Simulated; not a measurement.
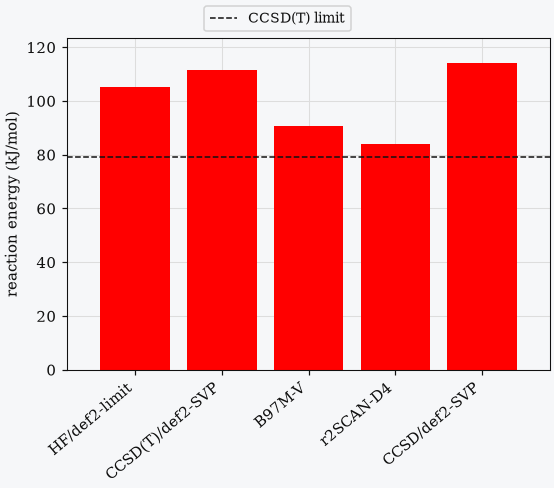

Electronic reaction energy of BHOF₂ (OB(F)F) + HI (I) → BIF₂ (FB(F)I) + H₂O (O) (SMILES in brackets) at several levels (functionals in def2-TZVPP unless a basis is named), isolated molecules at PBE0-D4 triple-zeta geometries, minima by their frequencies, no zero-point or thermal terms. The line is frozen-core CCSD(T) at the basis limit (MP2 extrapolated from triple and quadruple zeta, plus CCSD(T) less MP2 in a smaller set). The distance of CCSD(T)/def2-SVP and CCSD/def2-SVP to the limit includes basis error. Core potentials past Kr. The limit lies 6.6 kJ/mol from CCSD(T)/def2-TZVPP, so the line itself is uncertain by a part of that.

> Which level comes closest to the line (CCSD(T) limit), and which misses most?

Closest r2SCAN-D4 (83.9 kJ/mol), against 79.0 kJ/mol; farthest CCSD/def2-SVP (114.2 kJ/mol).

> What do zero-point energy and temperature add?

Zero-point change 3.2 kJ/mol; at 298.15 K and 1 bar the CCSD(T) limit plus thermal terms gives an enthalpy of reaction of 84.3 and a free energy of 82.6 kJ/mol (harmonic PBE0-D4 modes, ideal gas).

Note: outer-core shells are correlated without core-valence functions, which makes the correlated values less sure; spin-orbit coupling is left out, and with I it can shift these values.
